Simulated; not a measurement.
# C2H8ClNSi: molecular dynamics, part 2 of 2

Purpose: to follow the molecule's vibrations and see whether its bonds hold. The start is relaxed first. Runs: 150 steps of 0.25 fs under a Nosé-Hoover thermostat, set from 500 K to 125 K by a schedule; 150 steps of 0.5 fs under a Langevin thermostat, set from 300 K to 600 K by a schedule. SMILES of the start: CN[SiH2]CCl.

RKS revPBE/STO-3G. Earlier steps stand in the parts before.

## (7) Run 2

150 steps of 0.5 fs under a Langevin thermostat, set from 300 K to 600 K by a schedule, from the relaxed start.

The input, input.yaml:

```yaml
crystal:
  periodic: [false, false, false]
  atoms:
    - { symbol: C, position_ang: [-1.15596, 1.026291, 1.081586] }
    - { symbol: "N", position_ang: [0.179176, 1.314407, 0.424011] }
    - { symbol: Si, position_ang: [1.159483, -0.142731, 0.066535] }
    - { symbol: C, position_ang: [0.336072, -1.468792, -1.050636] }
    - { symbol: Cl, position_ang: [-0.265661, -0.735277, -2.65901] }
    - { symbol: H, position_ang: [-1.66189, 1.990433, 1.312884] }
    - { symbol: H, position_ang: [-0.979128, 0.494444, 2.04207] }
    - { symbol: H, position_ang: [-1.86896, 0.41157, 0.474148] }
    - { symbol: H, position_ang: [-0.050919, 1.801206, -0.494591] }
    - { symbol: H, position_ang: [2.378169, 0.301564, -0.598922] }
    - { symbol: H, position_ang: [1.455673, -0.806926, 1.332426] }
    - { symbol: H, position_ang: [-0.553923, -1.944779, -0.584845] }
    - { symbol: H, position_ang: [1.048167, -2.27611, -1.330855] }
basis:
  gaussian: { orbitals: STO-3G }
hamiltonian:
  xc: revpbe
md:
  timestep: 0.5
  n_steps: 150
  ensemble: nvt_langevin
  temperature: 300.0
  initial_velocities: maxwell_boltzmann
  seed: 968341
  friction: 0.005
  temperature_schedule:
    - { n_steps: 37, end_temperature: 300.0 }
    - { n_steps: 113, end_temperature: 600.0 }
scf:
  lower_state_search: "off"
```

Started as:

```sh
dft run input.yaml --threads 1 --pin off --max-ram 2048MiB --backend cpu --events-out ev --progress --plain --runs-dir out
```

The program printed, shortened:

```text
Warning: RAYON_NUM_THREADS=1 ignored (pool sized by the plan → 1); use --threads N
[...]
Functional definition: revPBE
[...]
575 factors; integrals over basis functions are off by at most 1.4e-5 eV
[...]
mean field -23817.42813329 eV, -875.2743398656 hartree, gradient 3.1e-6 eV, S^2 0.000000; 0 other end points of the search recorded, 0 dependent functions left out
[...]
reference -23817.42816511 eV, -875.2743410350 hartree; 29, 29 occupied and 12, 12 virtual orbitals, 575 factors
md step     0: t =     0.00 fs  T =   276.9 K (target 300.0 K)  F+E_penalty+E_count = -23817.42813329 eV  E_kin = 0.465336 eV  (14 SCF iters)
[...]
md step    18: t =     9.00 fs  T =   187.7 K (target 300.0 K)  F+E_penalty+E_count = -23817.21165055 eV  E_kin = 0.315453 eV  (19 SCF iters)
[...]
md step    36: t =    18.00 fs  T =   203.3 K (target 300.0 K)  F+E_penalty+E_count = -23817.22784280 eV  E_kin = 0.341619 eV  (18 SCF iters)
[...]
md step    54: t =    27.00 fs  T =   187.1 K (target 343.8 K)  F+E_penalty+E_count = -23817.10109066 eV  E_kin = 0.314354 eV  (19 SCF iters)
[...]
md step    72: t =    36.00 fs  T =   184.0 K (target 391.6 K)  F+E_penalty+E_count = -23817.06228676 eV  E_kin = 0.309154 eV  (18 SCF iters)
md step    73: t =    36.50 fs  T =   173.1 K (target 394.2 K)  F+E_penalty+E_count = -23817.04804215 eV  E_kin = 0.290929 eV  (13 SCF iters)
```

## (8) The output, continued: dynamics from the start

Output, continued, shortened:

```text
md step    74: t =    37.00 fs  T =   190.9 K (target 396.9 K)  F+E_penalty+E_count = -23817.05446407 eV  E_kin = 0.320848 eV  (19 SCF iters)
[...]
md step    93: t =    46.50 fs  T =   213.2 K (target 447.3 K)  F+E_penalty+E_count = -23817.03612617 eV  E_kin = 0.358299 eV  (19 SCF iters)
[...]
md step   112: t =    56.00 fs  T =   216.9 K (target 497.8 K)  F+E_penalty+E_count = -23816.98077898 eV  E_kin = 0.364509 eV  (19 SCF iters)
[...]
md step   131: t =    65.50 fs  T =   278.5 K (target 548.2 K)  F+E_penalty+E_count = -23816.95846933 eV  E_kin = 0.467946 eV  (19 SCF iters)
[...]
md step   149: t =    74.50 fs  T =   324.7 K (target 596.0 K)  F+E_penalty+E_count = -23817.07333295 eV  E_kin = 0.545593 eV  (19 SCF iters)
[...]
md step   150: t =    75.00 fs  T =   314.5 K (target 598.7 K)  F+E_penalty+E_count = -23817.07088467 eV  E_kin = 0.528480 eV  (19 SCF iters)
[...]
Atom 5 at    -1.620726     1.883818     1.700963 Å, force    -0.491952    -0.102535    -0.015384 eV/Å
Atom 6 at    -0.898697     0.356487     2.352150 Å, force     0.103198     0.430598    -0.165227 eV/Å
Atom 7 at    -1.749855     0.255794     0.815689 Å, force    -0.324317     0.614117    -0.101956 eV/Å
Atom 8 at    -0.097436     2.001870     0.016273 Å, force    -0.153246     0.533959    -1.024718 eV/Å
Atom 9 at     1.875337     0.493419    -1.082574 Å, force     0.417706    -0.137987     0.240822 eV/Å
Atom 10 at     1.812338    -0.780509     1.066734 Å, force    -0.094202    -0.071348    -0.345357 eV/Å
Atom 11 at    -1.218695    -1.111614    -0.511133 Å, force     0.093216    -0.057752    -0.075532 eV/Å
Atom 12 at     0.112797    -2.299216    -0.818200 Å, force    -0.284739     0.434568     0.070774 eV/Å
Dipole moment:    -0.045171    -0.166700     0.288283 e Å
Checks for a lower state left out: stability, starts, cluster_reference, orbital_swaps, neighbouring_geometries, increment
```

Run time: 5.1 min. Hardware: 1 thread of Arm Neoverse V1, shared host; peak memory 0.083 GiB.

## (9) Frames and traces

One step in 6; energies are changes from step 0:

| time (fs) | T (K) | potential energy change (meV/atom) |
| --- | --- | --- |
| 0.0 | 277 | 0.0 |
| 3.0 | 196 | 12.1 |
| 6.0 | 146 | 20.7 |
| 9.0 | 188 | 16.7 |
| 12.0 | 177 | 17.9 |
| 15.0 | 201 | 16.0 |
| 18.0 | 203 | 15.4 |
| 21.0 | 260 | 12.5 |
| 24.0 | 217 | 20.7 |
| 27.0 | 187 | 25.2 |
| 30.0 | 261 | 14.9 |
| 33.0 | 223 | 18.2 |
| 36.0 | 184 | 28.1 |
| 39.0 | 213 | 26.8 |
| 42.0 | 201 | 30.5 |
| 45.0 | 213 | 32.4 |
| 48.0 | 301 | 21.7 |
| 51.0 | 298 | 21.1 |
| 54.0 | 281 | 24.7 |
| 57.0 | 202 | 36.8 |
| 60.0 | 194 | 41.1 |
| 63.0 | 301 | 30.8 |
| 66.0 | 278 | 37.8 |
| 69.0 | 272 | 38.1 |
| 72.0 | 283 | 35.5 |
| 75.0 | 315 | 27.5 |

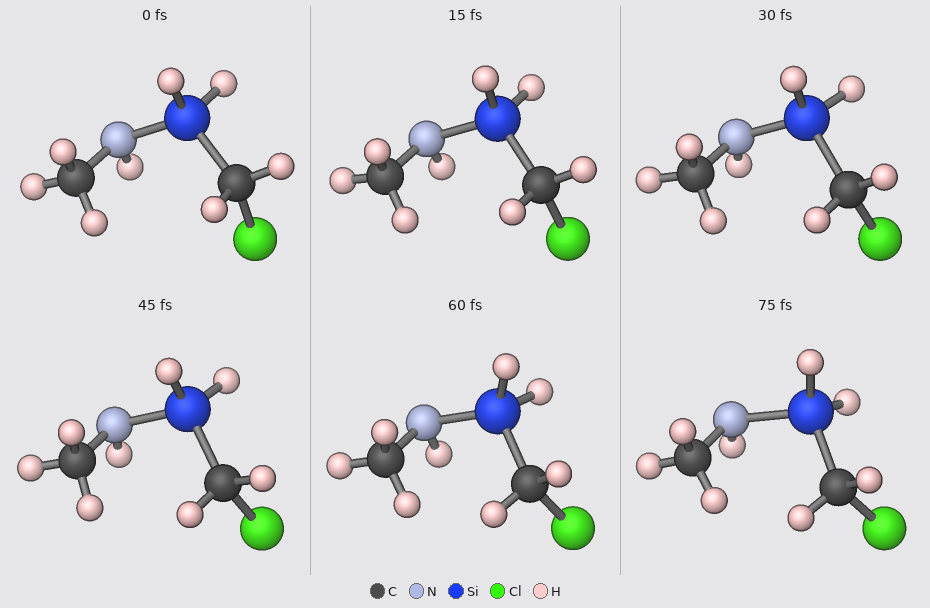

The system at six times, viewed from a chosen angle. Sticks join atoms within a bonding distance in each frame.

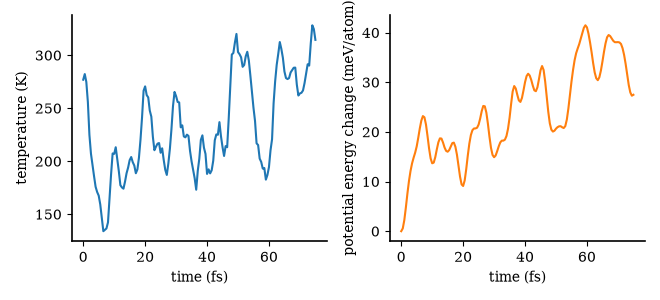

Time series of the run, each on its own scale.

## (10) Positions and forces

Extended XYZ, with forces in eV/Å:

```xyz
13
time_fs=9.5 T=207 dE=0.1906
C    -1.140    0.999    1.116   -0.354   -0.209    0.787
N     0.178    1.322    0.454   -0.079   -0.219   -0.100
Si    1.154   -0.159    0.043    0.433    2.155    0.691
C     0.275   -1.388   -1.026   -0.213   -1.234   -0.252
Cl   -0.242   -0.751   -2.689   -0.279    0.125    0.109
H    -1.658    1.947    1.376    0.050    0.151    0.098
H    -0.958    0.443    2.076   -0.165    0.118   -0.441
H    -1.869    0.433    0.482    0.056   -0.276    0.097
H    -0.170    1.723   -0.469    0.417    0.201   -0.324
H     2.308    0.450   -0.608    0.146   -0.415   -0.162
H     1.513   -0.787    1.304    0.018   -0.244    0.028
H    -0.594   -1.802   -0.458   -0.137    0.105   -0.576
H     0.933   -2.243   -1.267    0.108   -0.260    0.046
13
time_fs=19.0 T=241 dE=0.1427
C    -1.148    0.970    1.159   -0.154    0.210    0.135
N     0.167    1.322    0.474    0.610   -0.657    0.630
Si    1.146   -0.119    0.043    0.299    0.314    0.148
C     0.215   -1.374   -1.005   -0.943   -0.611   -0.328
Cl   -0.232   -0.770   -2.713    0.195    0.086   -0.100
H    -1.625    1.949    1.489    0.095   -0.917   -0.195
H    -0.924    0.334    2.074   -0.099    0.652   -0.592
H    -1.883    0.373    0.531    0.241    0.500    0.258
H    -0.007    1.782   -0.459   -0.734    0.435   -0.190
H     2.298    0.334   -0.725    0.048    0.048    0.030
H     1.563   -0.868    1.219   -0.016    0.076    0.198
H    -0.790   -1.646   -0.587    0.538   -0.069    0.109
H     0.805   -2.307   -1.136   -0.080   -0.067   -0.104
13
time_fs=28.0 T=212 dE=0.2815
C    -1.136    0.942    1.189    0.157    0.222    1.479
N     0.180    1.324    0.496   -0.985   -0.168    1.722
Si    1.141   -0.076    0.037    0.010   -1.840   -0.468
C     0.125   -1.387   -1.000   -0.483    0.606    0.571
Cl   -0.232   -0.782   -2.733    0.272   -0.199    0.009
H    -1.693    1.851    1.584    0.783   -0.269   -0.370
H    -0.863    0.334    2.121   -0.527    0.292   -1.091
H    -1.917    0.417    0.568    0.546   -0.276    0.068
H    -0.134    1.912   -0.285   -0.008    0.843   -1.510
H     2.334    0.183   -0.766   -0.115    0.465    0.115
H     1.542   -0.810    1.257   -0.206    0.358   -0.254
H    -0.898   -1.574   -0.598    0.178    0.148    0.202
H     0.608   -2.380   -1.020    0.378   -0.182   -0.473
13
time_fs=37.5 T=202 dE=0.3571
C    -1.099    0.921    1.234    0.079    0.052    0.486
N     0.149    1.362    0.534    2.017   -1.540    0.766
Si    1.133   -0.074    0.022   -1.377   -0.376    0.662
C     0.006   -1.373   -0.976    0.844    0.796    0.262
Cl   -0.231   -0.795   -2.740   -0.261    0.124    0.111
H    -1.574    1.861    1.623   -0.369   -0.669    0.015
H    -0.859    0.206    2.083    0.099    0.883   -0.379
H    -1.780    0.333    0.583   -0.714    0.270   -0.161
H    -0.076    1.948   -0.278   -0.865    0.940   -1.177
H     2.324    0.271   -0.743   -0.003    0.066   -0.005
H     1.398   -0.637    1.363    0.272   -0.281   -0.612
H    -0.997   -1.485   -0.492    0.195   -0.051   -0.354
H     0.464   -2.370   -1.122    0.084   -0.213    0.386
13
time_fs=47.0 T=240 dE=0.3522
C    -1.084    0.896    1.266    0.168    0.580    2.088
N     0.188    1.370    0.576   -0.548   -0.361    0.818
Si    1.104   -0.071    0.027   -0.545   -0.130   -0.612
C    -0.056   -1.330   -0.923   -0.015   -0.128   -0.583
Cl   -0.232   -0.807   -2.732   -0.111    0.060    0.314
H    -1.659    1.729    1.728    0.505    0.654    0.009
H    -0.788    0.266    2.152   -0.357   -0.141   -0.729
H    -1.875    0.440    0.662   -0.091   -1.077   -0.711
H    -0.220    1.869   -0.239    0.019    0.792   -1.298
H     2.248    0.390   -0.784   -0.321   -0.347    0.169
H     1.463   -0.698    1.272    0.387   -0.405    0.275
H    -1.114   -1.402   -0.527    0.718    0.243   -0.135
H     0.310   -2.381   -1.032    0.192    0.259    0.396
13
time_fs=56.0 T=217 dE=0.4474
C    -1.099    0.889    1.334    2.335    0.068   -0.191
N     0.207    1.384    0.606   -0.125   -0.970    2.143
Si    1.069   -0.069    0.035    1.122   -0.810   -0.367
C    -0.084   -1.267   -0.899   -0.237   -0.120    0.292
Cl   -0.231   -0.819   -2.714    0.047   -0.378    0.326
H    -1.562    1.793    1.744   -0.730    0.137    0.343
H    -0.796    0.160    2.131   -0.051    0.712    0.075
H    -1.741    0.308    0.675   -1.145    0.003   -0.610
H    -0.094    1.775   -0.306   -0.993    0.984   -1.125
H     2.135    0.352   -0.850    0.051    0.190   -0.283
H     1.745   -0.881    1.047   -0.392    0.214    0.345
H    -1.130   -1.214   -0.493    0.422   -0.253   -0.300
H     0.295   -2.313   -0.749   -0.304    0.224   -0.647
13
time_fs=65.5 T=278 dE=0.4697
C    -1.087    0.901    1.358   -0.201    0.267    0.828
N     0.198    1.371    0.686    0.094   -0.619    1.160
Si    1.061   -0.086    0.022    1.345   -0.178    0.623
C    -0.111   -1.203   -0.890   -1.412   -1.685   -0.114
Cl   -0.225   -0.843   -2.689    0.000    0.275   -0.793
H    -1.727    1.723    1.736    0.471    0.768    0.135
H    -0.790    0.316    2.260   -0.363   -0.302   -0.322
H    -1.812    0.372    0.707    0.153   -0.806   -0.094
H    -0.164    1.816   -0.185   -0.269    0.836   -1.131
H     1.935    0.406   -1.012    0.473    0.286   -0.138
H     1.878   -0.942    0.969   -0.894    0.900   -0.380
H    -1.181   -1.149   -0.546    0.569   -0.044    0.047
H     0.168   -2.287   -0.851    0.033    0.302    0.179
13
time_fs=75.0 T=315 dE=0.3572
C    -1.101    0.949    1.417    0.325   -0.822    0.759
N     0.204    1.356    0.778    1.126   -1.529    0.392
Si    1.082   -0.096   -0.010   -1.003    1.765    0.468
C    -0.181   -1.216   -0.900    0.483   -1.294    0.803
Cl   -0.230   -0.873   -2.689   -0.197    0.236   -1.006
H    -1.621    1.884    1.701   -0.492   -0.102   -0.015
H    -0.899    0.356    2.352    0.103    0.431   -0.165
H    -1.750    0.256    0.816   -0.324    0.614   -0.102
H    -0.097    2.002    0.016   -0.153    0.534   -1.025
H     1.875    0.493   -1.083    0.418   -0.138    0.241
H     1.812   -0.780    1.067   -0.094   -0.071   -0.345
H    -1.219   -1.112   -0.511    0.093   -0.058   -0.075
H     0.113   -2.299   -0.818   -0.285    0.435    0.071
```

On run 2: The set-point goes from 300 to 600 K in 75 fs, and the last tenth of the run averages 288 K. Such a rate, of order 10^16 K/s, is far beyond any furnace or quench, and the atoms lag the set-point. The bonding pattern survives the run.

## (11) Summary of results

The summary covers parts 1 to 2.

| quantity | value |
| --- | --- |
| relaxation of the start | 9 moves, 1.165 eV lower |
| run 1: length | 150 steps of 0.25 fs |
| run 1: temperature, first and last step | 500 and 237 K |
| run 1: temperature, second half | mean 292 K, from 206 to 383 K |
| run 1: potential energy, second half | +26 meV/atom from this run's first step |
| run 1: largest change of the conserved energy | 0.06 meV/atom |
| run 1: bonds formed or broken | 0 |
| run 2: length | 150 steps of 0.5 fs |
| run 2: temperature, first and last step | 277 and 315 K |
| run 2: temperature, second half | mean 256 K, from 183 to 328 K |
| run 2: potential energy, second half | +31 meV/atom from this run's first step |
| run 2: bonds formed or broken | 0 |

Mean temperatures of the second halves: 292 K, 256 K. No bond formed or broke in any run. 75 fs on 13 atoms is far too short and small for converged averages. The nuclei move classically, without zero-point motion, which matters most for hydrogen. In so small a basis the energies are only a sketch.
